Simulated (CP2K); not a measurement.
# AlGeSiNH8 (SMILES [AlH2][NH][SiH2][GeH3]) at AM1

What is the vertical singlet–triplet gap of AlGeSiNH8 at AM1? 

The calculation is run with CP2K 2026.2.

2 further runs of the same task are left out: 2 set aside as unsound or not needed.

### 1 The molecule

AlGeSiNH8: 12 atoms, total charge 0, spin state singlet. As SMILES, `[AlH2][NH][SiH2][GeH3]`. Geometry: a rough force-field guess. This is one conformer, not always the lowest.

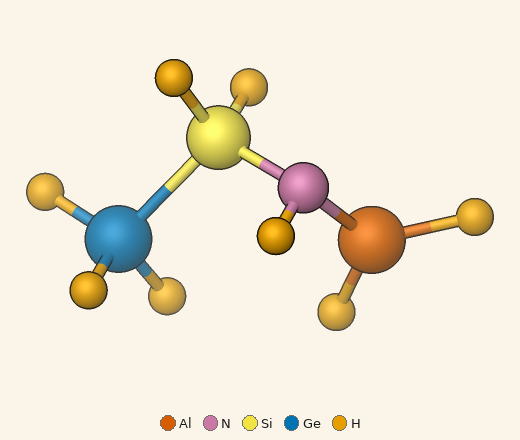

Viewed from a chosen angle; aluminium orange, nitrogen pink, silicon yellow, germanium blue, hydrogen amber.

### 2 A single-point energy at AM1

Input file molecule.pdb:

```
HETATM    1 Al   MOL A   1      -1.447   1.629   0.205  1.00  0.00          AL
HETATM    2 N    MOL A   1       0.126   1.195   1.084  1.00  0.00           N
HETATM    3 Si   MOL A   1       0.273  -0.583   1.006  1.00  0.00          SI
HETATM    4 Ge   MOL A   1       0.970  -1.246  -1.121  1.00  0.00          GE
HETATM    5 H    MOL A   1      -1.720   1.246  -1.347  1.00  0.00           H
HETATM    6 H    MOL A   1      -2.627   2.500   0.975  1.00  0.00           H
HETATM    7 H    MOL A   1       0.944   1.608   0.538  1.00  0.00           H
HETATM    8 H    MOL A   1      -0.909  -1.222   1.419  1.00  0.00           H
HETATM    9 H    MOL A   1       1.374  -0.976   1.990  1.00  0.00           H
HETATM   10 H    MOL A   1       2.211  -0.544  -1.510  1.00  0.00           H
HETATM   11 H    MOL A   1      -0.244  -0.877  -2.088  1.00  0.00           H
HETATM   12 H    MOL A   1       1.126  -2.784  -1.118  1.00  0.00           H
END
```

Input file molecule.inp:

```
&GLOBAL
  PROJECT_NAME molecule
  RUN_TYPE ENERGY
  PRINT_LEVEL MEDIUM
&END

&FORCE_EVAL
  METHOD QS
  &DFT
    &QS
      METHOD AM1
      EPS_DEFAULT 1.0E-10
      &SE
        &COULOMB
          CUTOFF [angstrom] 50
          RC_RANGE [angstrom] 0
        &END
        &EXCHANGE
          CUTOFF [angstrom] 50
          RC_RANGE [angstrom] 0
        &END
      &END
    &END
    &POISSON
      PERIODIC NONE
      POISSON_SOLVER ANALYTIC
    &END
    &SCF
      SCF_GUESS ATOMIC
      EPS_SCF 1.0E-06
      MAX_SCF 30
      &OT
        MINIMIZER DIIS
        PRECONDITIONER FULL_SINGLE_INVERSE
      &END
      &OUTER_SCF
        EPS_SCF 1.0E-06
        MAX_SCF 10
      &END
    &END
    &PRINT
      &MOMENTS
        PERIODIC F
        REFERENCE COM
        MAX_MOMENT 1
      &END
      &MO_CUBES
        NLUMO 1
        NHOMO -1
        WRITE_CUBE F
      &END
      &HIRSHFELD OFF
      &END
    &END
  &END
  &SUBSYS
    &CELL
      ABC 12.8 13.3 12.1
      PERIODIC NONE
    &END
    &TOPOLOGY
      COORD_FILE_NAME molecule.pdb
      COORD_FILE_FORMAT PDB
      CONN_FILE_FORMAT OFF
      &CENTER_COORDINATES
      &END
    &END
  &END
&END
```

Started as:

```console
$ OMP_NUM_THREADS=1 cp2k.psmp -i molecule.inp -o molecule.out
```

The program printed, cut to the lines that bear on the results:

```text
CP2K| version string:                                       CP2K version 2026.2
[...]
 GLOBAL| Method name                                                        CP2K
[...]
 GLOBAL| Run type                                                         ENERGY
[...]
                             - Atoms:                                         12
[...]
                             - Spherical basis functions:                     24
[...]
 Number of electrons:                                                         24
[...]
     1 OT DIIS     0.80E-01    0.0     0.24334607       -16.1023673852 -1.61E+01
[...]
    22 OT DIIS     0.80E-01    0.0     0.00000096       -19.5252838171 -5.62E-11
  *** SCF run converged in    22 steps ***
  Core-core repulsion energy [eV]:                           1229.12757398944836
  Core Hamiltonian energy [eV]:                              -801.46027077475628
  Two-electron integral energy [eV]:                        -1917.95459214168523
  Electronic energy [eV]:                                   -1760.43756684559912
  Total energy [eV]:                                         -531.30999285615053
  Atomic reference energy [eV]:                               532.71352571231455
  Heat of formation [kcal/mol]:                                32.36623912758180
[...]
 SE_DIPOLE| Moment [Debye]          0.84935408      -0.63075973      -0.36248819
 SE_DIPOLE| Derivative [a.u.]       0.00000000       0.00000000       0.00000000
 *** WARNING in qs_scf_post_se.F:140 :: Printing of MO cube files not ***
 *** implemented for Semi-Empirical method.                           ***
 ENERGY| Total FORCE_EVAL ( QS ) energy [hartree]            -19.525283817130713
[...]
```

Wall time 0.99 s (1 thread of Arm Neoverse N1, shared host); peak memory 0.14 GiB.

### 3 The triplet, same level

molecule.pdb is that of step 2.

Input file molecule.inp:

```
&force_eval
  method QUICKSTEP
  &dft
    charge 0
    multiplicity 3
    spin_polarized T
    &qs
      method AM1
      eps_default 1.0E-10
      &se
        &coulomb
          cutoff [angstrom] 50
          rc_range [angstrom] 0
        &end coulomb
        &exchange
          cutoff [angstrom] 50
          rc_range [angstrom] 0
        &end exchange
      &end se
    &end qs
    &poisson
      periodic NONE
      poisson_solver ANALYTIC
    &end poisson
    &scf
      scf_guess ATOMIC
      eps_scf 1.0E-06
      max_scf 80
      &diagonalization
        algorithm STANDARD
      &end diagonalization
      &mixing
        method DIRECT_P_MIXING
        alpha 0.4
      &end mixing
    &end scf
    &print
      &moments
        periodic F
        reference COM
        max_moment 1
      &end moments
      &mo ON
        energies T
        occupation_numbers T
        ndigits 6
        &each
          qs_scf 0
        &end each
        add_last NUMERIC
      &end mo
      &hirshfeld OFF
      &end hirshfeld
    &end print
  &end dft
  &subsys
    &cell
      abc [angstrom] 12.8 13.3 12.1
      periodic NONE
    &end cell
    &topology
      coord_file_name molecule.pdb
      coord_file_format PDB
      conn_file_format OFF
      &center_coordinates
      &end center_coordinates
    &end topology
  &end subsys
&end force_eval

&global
  project molecule
  run_type ENERGY
  print_level MEDIUM
&end global
```

Started as:

```console
$ OMP_NUM_THREADS=1 cp2k.psmp molecule.inp > molecule.out
```

The program printed, cut to the lines that bear on the results:

```text
CP2K| version string:                                       CP2K version 2026.2
[...]
 GLOBAL| Method name                                                        CP2K
[...]
 GLOBAL| Run type                                                         ENERGY
[...]
                             - Atoms:                                         12
[...]
                             - Spherical basis functions:                     24
[...]
 Number of electrons:                                                         13
[...]
     1 P_Mix/Diag. 0.40E+00    0.0     0.40626502       -14.6626221941 -1.47E+01
[...]
    23 DIIS/Diag.  0.17E-06    0.0     0.00000062       -19.4514106705 -4.23E-12
  *** SCF run converged in    23 steps ***
  Core-core repulsion energy [eV]:                           1229.12757398944836
  Core Hamiltonian energy [eV]:                              -789.91755443741363
  Two-electron integral energy [eV]:                        -1937.01964371520603
  Electronic energy [eV]:                                   -1758.42737629501676
  Total energy [eV]:                                         -529.29980230556828
  Atomic reference energy [eV]:                               532.71352571231455
  Heat of formation [kcal/mol]:                                78.72233814330117
[...]
 SE_DIPOLE| Moment [Debye]          0.11754724      -0.88660268       1.01064452
 SE_DIPOLE| Derivative [a.u.]       0.00000000       0.00000000       0.00000000
 ENERGY| Total FORCE_EVAL ( QS ) energy [hartree]            -19.451410670466107
[...]
```

It took 0.46 s on 1 thread of Arm Neoverse N1, shared host; peak memory 0.13 GiB.

### 4 Outcome

Level: AM1.

| quantity | value |
| --- | --- |
| singlet: total energy | -19.52528 Eh |
| singlet: dipole moment | 1.12 D |
| singlet: heat of formation | 32.4 kcal/mol |
| triplet: total energy | -19.45141 Eh |
| triplet: dipole moment | 1.35 D |
| triplet: HOMO energy (highest over α and β) | -7.96 eV |
| triplet: heat of formation | 78.7 kcal/mol |
| vertical energy of the triplet above the singlet | 2.010 eV |

**Reading.** At this shape the triplet lies 2.01 eV (194 kJ/mol) above the singlet.
